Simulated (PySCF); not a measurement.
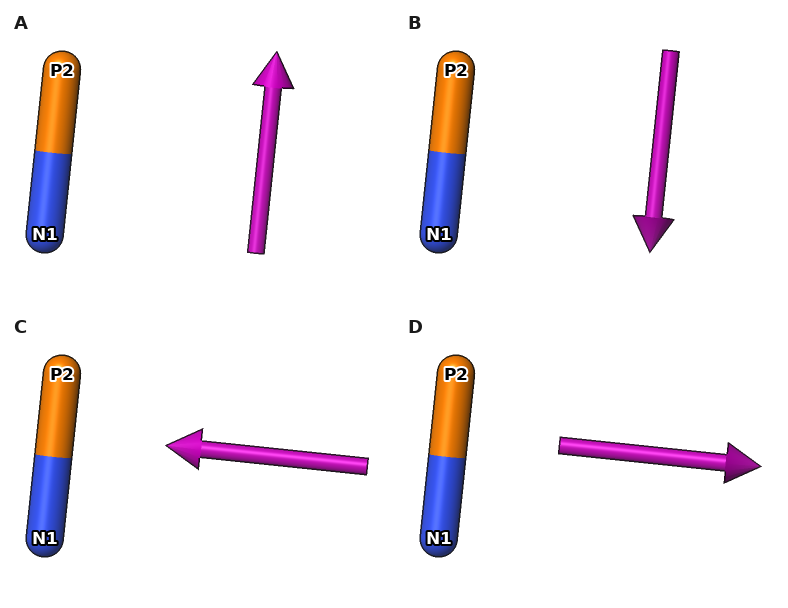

The same molecule four times, each with an arrow. The computed structure is the end point of a GFN2-xTB optimisation. No frequency run is at hand to confirm it as a minimum. Properties computed with B3LYP/pcJ-1, gas phase (PySCF 2.14.0).

> Which arrow points along the dipole moment, from the negative to the positive end?

A. The dipole moment is 2.79 D; it points from the side of N1 to the side of P2 (the outermost atoms at the two ends).

The geometry is semi-empirical. Around P such bond lengths and angles can be off by a tenth of an ångström or more and by several degrees, and values that hang on the shape move with them.

The B3LYP/pcJ-1 indirect spin-spin coupling run behind this (2 atoms in its input) took 0.7 s on one thread (processor not recorded).
